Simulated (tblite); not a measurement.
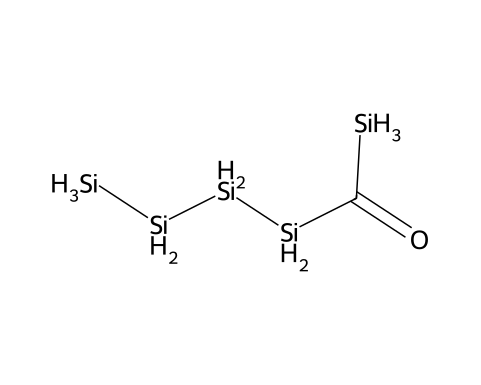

The picture comes from a calculation with tblite.

2D structure.

**Give its SMILES.**

O=C([SiH3])[SiH2][SiH2][SiH2][SiH3]

**What is the molecular formula?**

CH12OSi5.

**An optimisation with GFN2-xTB gave a structure of which point group?**

C1. Other conformers may differ.

Timing: the GFN2-xTB harmonic vibrations run behind this (19 atoms in its input) took 1.2 s of wall time on one thread of Arm Neoverse V1, with a peak memory of 0.18 GiB. The host was shared with other jobs.
